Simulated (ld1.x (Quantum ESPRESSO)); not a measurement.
**A TM potential for nitrogen, from input to tests**

Do these settings give a usable potential? It is generated, then checked for transferability, scattering, ghosts and hardness.

Method: ld1.x (Quantum ESPRESSO) 7.5, PBEsol, scalar-relativistic.

## (1) The design

The settings as typed:

| Quantity | Value |
| --- | --- |
| element | nitrogen (N, Z = 7) |
| type | norm-conserving Troullier–Martins (Kleinman–Bylander form) |
| frozen core | [He] |
| valence charge | 5 |
| reference configuration | 2s2 2p2 (charge +1) |
| partial waves | 2p (bound): rc 1.20 bohr; 3d channel at 0.3 Ry: rc 1.05 bohr; 2s (bound): rc 0.65 bohr |
| local potential | the s channel |
| core correction | not asked for |

The nodes and maxima of the atom's own shells, from an earlier all-electron run, set the scale for the radii.

All-electron outer shells of the reference configuration (PBEsol, scalar-relativistic, ld1.x):

```csv
shell,level (eV),outermost node (bohr),outermost maximum (bohr)
1s,-400.02,–,0.15
2s,-32.31,0.32,0.99
2p,-20.60,–,0.92
3d,-1.88,–,5.85
```

## (2) Generation

Input file N.in:

```
 &input
   title='N', zed=7., rel=1, dft='PBESOL', iswitch=3,
   config='[He] 2s2 2p2 3d-2',
   nld=3, rlderiv=1.30, eminld=-4.0, emaxld=5.0, deld=0.02
 /
 &inputp
   pseudotype=2, tm=.true., lloc=0,
   nlcc=.false.,
   file_pseudopw='N.UPF', file_wfcaegen='ae.wfc', file_wfcncgen='nc.wfc', file_beta='beta', file_chi='chi'
 /
3
2P  2  1   2.00   0.00  1.20  1.20  0.0
3D  3  2  -2.00   0.30  1.05  1.05  0.0
2S  1  0   2.00   0.00  0.65  0.65  0.0
 &test
   configts(1)='2s2 2p2'
 /
```

Command:

```bash
$ ld1.x < N.in > N.out
```

Output in N.out (without the banner and most projector matrices):

```text
     Program LD1 v.7.5
     --------------------------- All-electron run ----------------------------

     N
     scalar relativistic calculation

     atomic number is  7.00
     dft =PBESOL   lsd =0 sic =0 latt =0  beta=0.20 tr2=1.0E-14
     Exchange-correlation= PBESOL
                           (   1   4  10   8   0   0   0)
     mesh =1085 r(mesh) =  99.89202 a.u. xmin = -7.00 dx = 0.01250
     1 Ry =  13.60569312 eV, c = 137.03599908

     n l     nl                  e(Ry)          e(Ha)          e(eV)
     1 0     1S 1( 2.00)       -29.4006       -14.7003      -400.0154
     2 0     2S 1( 2.00)        -2.3744        -1.1872       -32.3053
     2 1     2P 1( 2.00)        -1.5139        -0.7570       -20.5982

     final scf error:  6.4E-15 reached in  19 iterations

     Etot =    -107.489880 Ry,     -53.744940 Ha,   -1462.474315 eV

     Ekin =     107.270429 Ry,      53.635215 Ha,    1459.488541 eV
     Encl =    -247.269941 Ry,    -123.634970 Ha,   -3364.278931 eV
     Eh   =      44.440804 Ry,      22.220402 Ha,     604.647936 eV
     Exc  =     -11.931172 Ry,      -5.965586 Ha,    -162.331861 eV

     normalization and overlap integrals

     s(1S/1S) =  1.000000  <r> =   0.2301  <r2> =    0.0717  r(max) =   0.1483
     s(2S/2S) =  1.000000  <r> =   1.2473  <r2> =    1.8614  r(max) =   0.9916
     s(2P/2P) =  1.000000  <r> =   1.2765  <r2> =    2.0626  r(max) =   0.9200

     ------------------------ End of All-electron run ------------------------

     --------------------- Generating NC pseudopotential ---------------------

      Generating local pot.: lloc=0, matching radius rcloc =   0.6500

      Wfc   2P  rcut= 1.196  Using Troullier-Martins method

      Wfc   3D  rcut= 1.056  Using Troullier-Martins method

     ------------------- End of pseudopotential generation -------------------

     [... the all-electron block is printed once more ...]


     Computing logarithmic derivative in   1.29740
     Computing logarithmic derivative in   1.29740
     Computing the partial wave expansion
       no projector for channel:   0
     R is outside the sphere for l=    1 j= 0.00
     R is outside the sphere for l=    2 j= 0.00

     ---------------------- Testing the pseudopotential ----------------------

     N
     scalar relativistic calculation

     atomic number is  7.00   valence charge is  5.00
     dft =PBESOL   lsd =0 sic =0 latt =0  beta=0.20 tr2=1.0E-14
     mesh =1085 r(mesh) =  99.89202 xmin = -7.00 dx = 0.01250

     n l     nl             e AE (Ry)        e PS (Ry)    De AE-PS (Ry)
     1 0     2S   1( 2.00)       -2.37440       -2.37437       -0.00002
     2 1     2P   1( 2.00)       -1.51394       -1.51395        0.00001

     eps = 8.1E-15  iter = 14

     Etot =    -107.489880 Ry,     -53.744940 Ha,   -1462.474315 eV
     Etotps =   -18.240686 Ry,      -9.120343 Ha,    -248.177172 eV

     Ekin =      11.166236 Ry,       5.583118 Ha,     151.924377 eV
     Encl =     -32.547991 Ry,     -16.273996 Ha,    -442.837984 eV
     Ehrt =      11.543404 Ry,       5.771702 Ha,     157.056008 eV
     Ecxc =      -3.592101 Ry,      -1.796051 Ha,     -48.873028 eV
     Epseu=      -4.810232 Ry,      -2.405116 Ha,     -65.446545 eV

     ---------------------- End of pseudopotential test ----------------------
```

It took 0.66 s on 1 thread of Neoverse-V2, shared host. (Generation and the later configuration tests together.)

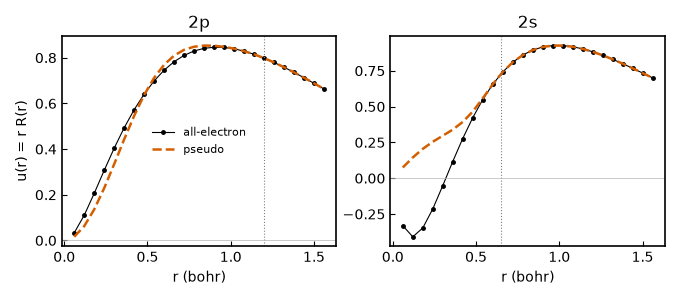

Bound waves of the atom and their pseudo partners (2p, 2s), with the matching radii dotted. The curves join 26 sampled radii.

## (3) Configuration tests

Input file N.test.in:

```
 &input
   title='N', zed=7., rel=1, dft='PBESOL', iswitch=2,
   config='[He] 2s2 2p2 3d-2'
 /
 &test
   file_pseudo='N.UPF', nconf=8,
   configts(1)='2s2 2p2',
   configts(2)='2s2 2p3',
   configts(3)='2s2 2p1',
   configts(4)='2s2 2p0',
   configts(5)='2s2 2p3.3',
   configts(6)='2s1 2p4',
   configts(7)='2s0 2p5',
   configts(8)='2s1 2p0'
 /
```

Command:

```bash
$ ld1.x < N.test.in > N.test.out
```

N.test.out, the pseudopotential blocks:

```text
     ---------------------- Testing the pseudopotential ----------------------

     N
     scalar relativistic calculation

     atomic number is  7.00   valence charge is  5.00
     dft =PBESOL   lsd =0 sic =0 latt =0  beta=0.20 tr2=1.0E-14
     mesh =1085 r(mesh) =  99.89202 xmin = -7.00 dx = 0.01250

     n l     nl             e AE (Ry)        e PS (Ry)    De AE-PS (Ry)
     1 0     2S   1( 2.00)       -2.37440       -2.37437       -0.00002
     2 1     2P   1( 2.00)       -1.51394       -1.51395        0.00001

     eps = 5.7E-15  iter = 12

     Etot =    -107.489880 Ry,     -53.744940 Ha,   -1462.474315 eV
     Etotps =   -18.240686 Ry,      -9.120343 Ha,    -248.177172 eV

     Ekin =      11.166236 Ry,       5.583118 Ha,     151.924377 eV
     Encl =     -32.547992 Ry,     -16.273996 Ha,    -442.837984 eV
     Ehrt =      11.543404 Ry,       5.771702 Ha,     157.056008 eV
     Ecxc =      -3.592101 Ry,      -1.796051 Ha,     -48.873028 eV
     Epseu=      -4.810232 Ry,      -2.405116 Ha,     -65.446546 eV

     ---------------------- End of pseudopotential test ----------------------

     ---------------------- Testing the pseudopotential ----------------------

     N
     [...]
     n l     nl             e AE (Ry)        e PS (Ry)    De AE-PS (Ry)
     1 0     2S   1( 2.00)       -1.35647       -1.35547       -0.00099
     2 1     2P   1( 3.00)       -0.51714       -0.51768        0.00053

     eps = 9.9E-15  iter = 18

     Etot =    -108.483644 Ry,     -54.241822 Ha,   -1475.995173 eV
     Etotps =   -19.235005 Ry,      -9.617503 Ha,    -261.705579 eV
     dEtot_ae =      -0.993765 Ry
     dEtot_ps =      -0.994320 Ry,   Delta E=       0.000555 Ry

     [...]
     ---------------------- End of pseudopotential test ----------------------

     ---------------------- Testing the pseudopotential ----------------------

     N
     [...]
     n l     nl             e AE (Ry)        e PS (Ry)    De AE-PS (Ry)
     1 0     2S   1( 2.00)       -3.59861       -3.59636       -0.00226
     2 1     2P   1( 1.00)       -2.74620       -2.73948       -0.00672  !

     eps = 9.5E-15  iter = 19

     Etot =    -105.377725 Ry,     -52.688863 Ha,   -1433.736992 eV
     Etotps =   -16.130972 Ry,      -8.065486 Ha,    -219.473060 eV
     dEtot_ae =       2.112154 Ry
     dEtot_ps =       2.109713 Ry,   Delta E=       0.002441 Ry

     [...]
     ---------------------- End of pseudopotential test ----------------------

     ---------------------- Testing the pseudopotential ----------------------

     N
     [...]
     n l     nl             e AE (Ry)        e PS (Ry)    De AE-PS (Ry)
     1 0     2S   1( 2.00)       -4.98722       -4.97178       -0.01544  !
     2 1     2P   1( 0.00)       -4.17580       -4.13958       -0.03622  !

     eps = 4.6E-15  iter = 13

     Etot =    -101.931767 Ry,     -50.965884 Ha,   -1386.852346 eV
     Etotps =   -12.702643 Ry,      -6.351321 Ha,    -172.828260 eV
     dEtot_ae =       5.558112 Ry
     dEtot_ps =       5.538043 Ry,   Delta E=       0.020069 Ry

     [...]
     ---------------------- End of pseudopotential test ----------------------

     ---------------------- Testing the pseudopotential ----------------------

     N
     [...]
     n l     nl             e AE (Ry)        e PS (Ry)    De AE-PS (Ry)
     1 0     2S   1( 2.00)       -1.10263       -1.10128       -0.00135
     2 1     2P   1( 3.30)       -0.27380       -0.27412        0.00032

     eps = 8.3E-15  iter = 17

     Etot =    -108.601532 Ry,     -54.300766 Ha,   -1477.599118 eV
     Etotps =   -19.353029 Ry,      -9.676515 Ha,    -263.311380 eV
     dEtot_ae =      -1.111653 Ry
     dEtot_ps =      -1.112344 Ry,   Delta E=       0.000691 Ry

     [...]
     ---------------------- End of pseudopotential test ----------------------

     ---------------------- Testing the pseudopotential ----------------------

     N
     [...]
     n l     nl             e AE (Ry)        e PS (Ry)    De AE-PS (Ry)
     1 0     2S   1( 1.00)       -1.38978       -1.38570       -0.00408
     2 1     2P   1( 4.00)       -0.54835       -0.54923        0.00088

     eps = 2.9E-15  iter = 24

     Etot =    -107.643238 Ry,     -53.821619 Ha,   -1464.560865 eV
     Etotps =   -18.397809 Ry,      -9.198904 Ha,    -250.314939 eV
     dEtot_ae =      -0.153359 Ry
     dEtot_ps =      -0.157123 Ry,   Delta E=       0.003764 Ry

     [...]
     ---------------------- End of pseudopotential test ----------------------

     ---------------------- Testing the pseudopotential ----------------------

     N
     [...]
     n l     nl             e AE (Ry)        e PS (Ry)    De AE-PS (Ry)
     1 0     2S   1( 0.00)       -1.42028       -1.41401       -0.00627  !
     2 1     2P   1( 5.00)       -0.57697       -0.57744        0.00047

     eps = 9.0E-15  iter =  9

     Etot =    -106.800849 Ry,     -53.400424 Ha,   -1453.099576 eV
     Etotps =   -17.561456 Ry,      -8.780728 Ha,    -238.935777 eV
     dEtot_ae =       0.689031 Ry
     dEtot_ps =       0.679230 Ry,   Delta E=       0.009801 Ry

     [...]
     ---------------------- End of pseudopotential test ----------------------

     ---------------------- Testing the pseudopotential ----------------------

     N
     [...]
     n l     nl             e AE (Ry)        e PS (Ry)    De AE-PS (Ry)
     1 0     2S   1( 1.00)       -6.41075       -6.38187       -0.02888  !
     2 1     2P   1( 0.00)       -5.66962       -5.59400       -0.07562  !

     eps = 8.0E-15  iter = 12

     Etot =     -96.234359 Ry,     -48.117179 Ha,   -1309.335152 eV
     Etotps =    -7.026670 Ry,      -3.513335 Ha,     -95.602720 eV
     dEtot_ae =      11.255521 Ry
     dEtot_ps =      11.214015 Ry,   Delta E=       0.041505 Ry

     [...]
     ---------------------- End of pseudopotential test ----------------------
```

Excitation and ionisation energies from 2s2 2p2, with the error of the potential.

| valence configuration | charge | ΔE all-electron (eV) | error AE − PS (meV) |
| --- | --- | --- | --- |
| 2s2 2p3 | 0 | -13.521 | +7.6 |
| 2s2 2p1 | +2 | 28.737 | +33 |
| 2s2 2p0 | +3 | 75.622 | +273 |
| 2s2 2p3.3 | -0.3 | -15.125 | +9.4 |
| 2s1 2p4 | 0 | -2.087 | +51 |
| 2s0 2p5 | 0 | 9.375 | +133 |
| 2s1 2p0 | +4 | 153.139 | +565 |

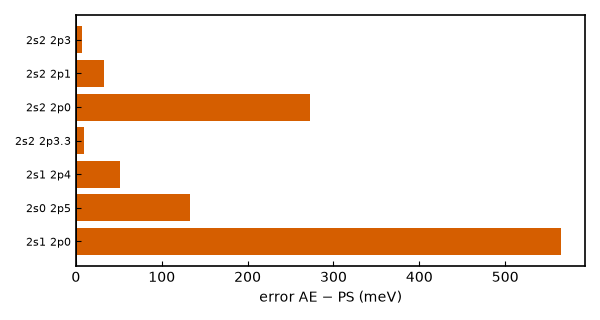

Error of the potential in each test configuration.

## (4) Does it scatter like the atom?

Taken from the files of the generation run. The phase is arctan(r·u′/u) with u = r·R, unwrapped, with energies in Ry. A pole is an energy at which the radial function vanishes at the test radius. The pseudo phase is shifted by a multiple of π to meet the all-electron one at the reference energy. Levels narrower than the energy grid can be missing from the poles. The last column is the largest difference on the grid between −1 and +1 Ry.

| channel | radius (bohr) | reference (Ry) | poles AE | poles PS | window around the reference with phases within 0.05 rad (Ry) | largest difference near zero (rad) |
| --- | --- | --- | --- | --- | --- | --- |
| s | 1.30 | -2.37 | 2.04 | 1.94 | the whole range | 0.004 |
| p | 1.30 | -1.51 | 1.67 | 1.71 | the whole range | 0.003 |
| d | 1.30 | 0.30 | none | none | the whole range | 0.000 |

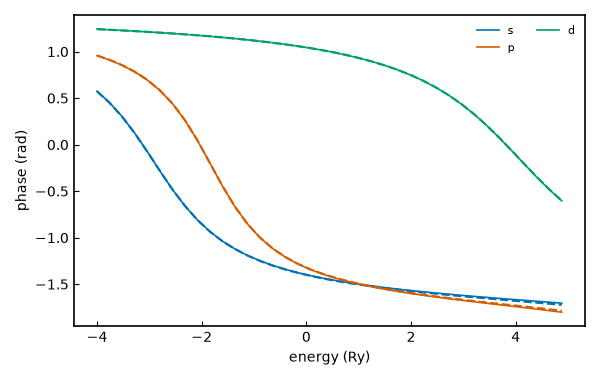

Phases by channel: all-electron solid, pseudo dashed.

## (5) Cutoff and ghost test in a Bessel basis

A separate test, outside the generator: the pseudo-atom's Hamiltonian at the reference potential is diagonalised in spherical Bessel functions j_l(qr) that vanish at 20 bohr, with q² up to the cutoff.

All-electron valence levels (Ry): 2p -1.5139, 2s -2.3744. The lowest levels of each channel (Ry) by cutoff; the last column sums, over occupied levels, occupation times the distance from the level at 400 Ry. A positive value at high cutoff is not a bound level.

```
cutoff (Ry)     p #1     d #1     s #1     f #1  Σ f·Δε (mRy)
          8  -0.8905  -0.1371  -2.1819  -0.0422        1631.2
         15  -1.1273  -0.1376  -2.1981  -0.0423        1125.0
         25  -1.3064  -0.1378  -2.2600  -0.0423         643.1
         40  -1.4411  -0.1378  -2.3055  -0.0423         282.7
         55  -1.4959  -0.1378  -2.3090  -0.0423         166.2
         90  -1.5136  -0.1378  -2.3258  -0.0423          97.0
        120  -1.5137  -0.1378  -2.3509  -0.0423          46.7
        180  -1.5139  -0.1378  -2.3704  -0.0423           7.2
        260  -1.5139  -0.1378  -2.3715  -0.0423           5.0
        400  -1.5139  -0.1378  -2.3740  -0.0423           0.0
```

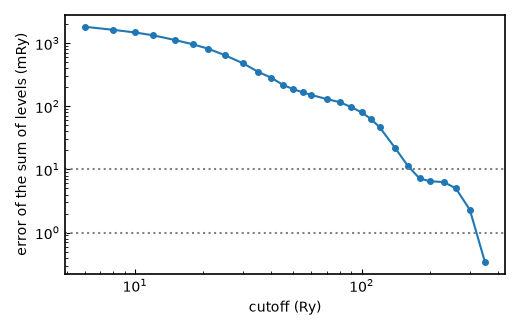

Occupation-weighted error of the valence levels against the cutoff; the dotted lines mark 10 and 1 mRy.

The sum stays within 10 mRy from 180 Ry and within 1 mRy only somewhere over 300 Ry. The sum leaves out empty levels, which can need more. Ghost test: no level below the all-electron spectrum of its channel (p, d, s, f tested).

## (6) Summary of results

```
                                                quantity                   value
               cutoffs for 10 and 1 mRy, occupied levels  180 Ry and over 300 Ry
                                            bound ghosts              none found
                            largest test error (AE − PS)   +565 meV, for 2s1 2p0
largest phase difference near zero energy, channels read               0.004 rad
```

What this shows: The worst unpolarised test, 2s1 2p0, is off by 565 meV on 153.1 eV; by total energies transferability rates as poor. That test lies far up in energy; among those under 40 eV, nearer to bonding, the largest error is 133 meV. The potential is very hard: the looser tolerance needs 180 Ry. The tighter tolerance needs over 300 Ry, and converged work needs a cutoff nearer that. The slowest occupied level is 2s: taken alone it needs over 300 Ry to come within 1 mRy, against 80 Ry for 2p. No bound ghost shows below the valence levels. Near zero energy the phases of the channels with partial waves agree within 0.004 rad.
